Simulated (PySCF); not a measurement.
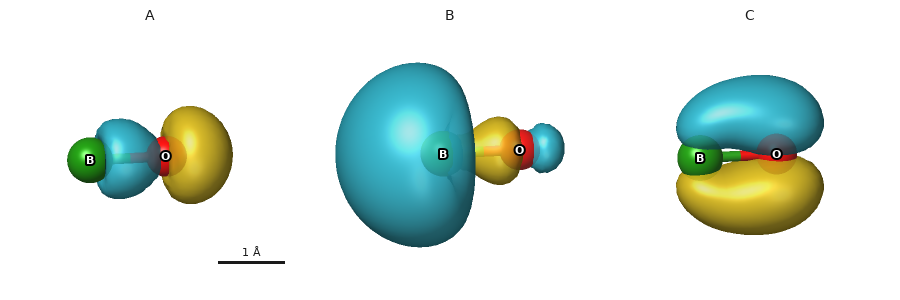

BO (doublet). Three frontier β-spin orbitals, each drawn at the value that holds 80 % of its norm (yellow and cyan are the two phases), in no order; of a degenerate pair one member is drawn.

Method: PBE0/cc-pVDZ(-PP), non-relativistic Hamiltonian with scalar-relativistic core potentials where named, at a bond length of 1.208 Å (PySCF).

> Name the orbitals and rank them from lowest to highest energy.

Orbital A: σ, occupied in this spin, −12.21 eV; mainly on O (80 %).
Orbital C: π, occupied in this spin, −10.49 eV; mainly on O (75 %).
Orbital B: σ, empty in this spin, −4.22 eV; mainly on B (95 %).
